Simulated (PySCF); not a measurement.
Run report: Nb²⁺, atomic calculation

- system: Nb²⁺, configuration 1s2 2s2 2p6 3s2 3p6 3d10 4s2 4p6 4d2 5s1, multiplicity 4.
- method: unrestricted BLYP, x2c-TZVPPall, spin-free X2C-1e, Gaussian nucleus (PySCF)

## Input file
```python
from pyscf import gto, scf, dft, mp, cc
import basis_set_exchange as bse
mol = gto.M(atom="Nb 0 0 0", charge=2, spin=3, symmetry="D2h",
            basis=gto.basis.parse(bse.get_basis("x2c-TZVPPall", elements=["Nb"], fmt="nwchem")),
            nucmod="G")
mf = dft.UKS(mol, xc="BLYP").sfx2c1e()
mf.irrep_nelec = {'Ag': (8, 6), 'B1g': (2, 1), 'B2g': (1, 1), 'B3g': (1, 1), 'B1u': (3, 3), 'B2u': (3, 3), 'B3u': (3, 3)}
mf.kernel()
```

The script is an equivalent of what the driver set up; the driver started from orbitals of its own, so the log can be shorter than this script's would be, and it computed the properties (radii, ⟨L²⟩, response) afterwards. It held the occupations shell by shell, which the script's counts by irreducible representation don't always enforce.

## Log (extracts)
```
damping factor = 0
level_shift factor = 0
DIIS = <class 'pyscf.scf.diis.CDIIS'>
diis_start_cycle = 1
diis_space = 10
diis_damp = 0
SCF conv_tol = 1e-09
SCF conv_tol_grad = None
number electrons alpha = 21  beta = 18
XC functionals = BLYP
    A. D. Becke.,  Phys. Rev. A 38, 3098 (1988)
    C. Lee, W. Yang, and R. G. Parr.,  Phys. Rev. B 37, 785 (1988)
    B. Miehlich, A. Savin, H. Stoll, and H. Preuss.,  Chem. Phys. Lett. 157, 200 (1989)
cycle= 1 E= -3818.56192928028  delta_E= -0.0115  |g|= 0.0708  |ddm|= 0.331
cycle= 2 E= -3818.56217549601  delta_E= -0.000246  |g|= 0.0297  |ddm|= 0.0226
cycle= 3 E= -3818.56222455116  delta_E= -4.91e-05  |g|= 0.00265  |ddm|= 0.00889
cycle= 4 E= -3818.5622259604  delta_E= -1.41e-06  |g|= 0.000141  |ddm|= 0.00304
cycle= 5 E= -3818.56222596623  delta_E= -5.83e-09  |g|= 4.65e-06  |ddm|= 0.000188
cycle= 6 E= -3818.56222596623  delta_E= -4.55e-12  |g|= 1.46e-07  |ddm|= 8.1e-06
converged SCF energy = -3818.56222596623  <S^2> = 3.7505575  2S+1 = 4.0002787
```

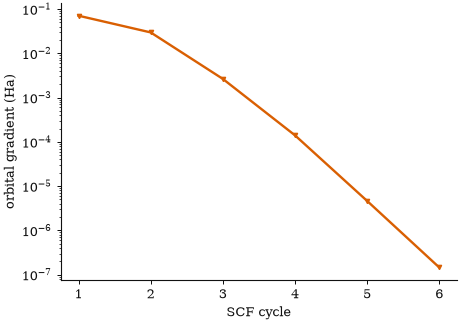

**Figure 1.** Convergence: orbital gradient against the SCF cycle. The residual falls at every step. It goes from 0.071 to 1.5×10⁻⁷ in 6 steps.

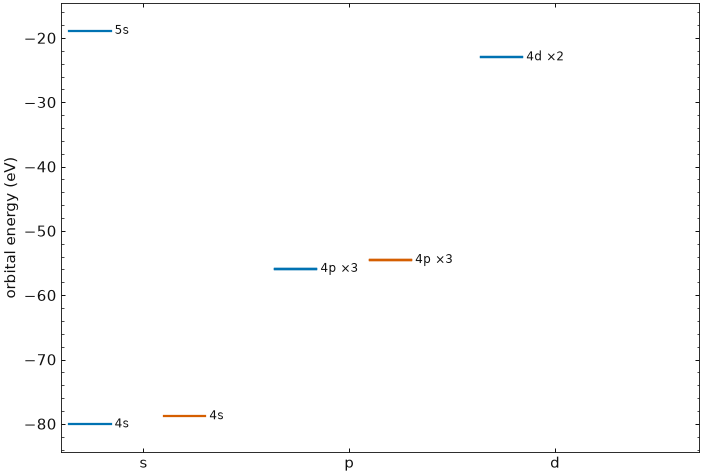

**Figure 2.** Orbital energies of the mean field, from the top down to −80.1 eV, by angular momentum, α spin at the left of each column and β at the right; ×n counts the orbitals under one label. Empty levels that the record names by l alone aren't drawn. The highest filled orbital is 5s α at −18.9 eV, the lowest empty one d α at −22.2 eV.

## Key numbers

- outcome: converged
- total energy: −3818.5622 hartree
- ⟨S²⟩: 3.751
- ⟨L²⟩: 12.01
- SCF iterations: 6
- hardware: 1 CPU thread, shared host
- CPU time: 1.6 s (integrals apart)

## Notes

The driver held the occupations shell by shell, and empty d levels lie below the filled 5s. The script shown fixes the counts by irreducible representation only, so by itself it can fall to another configuration. This is not the ground configuration of the species.
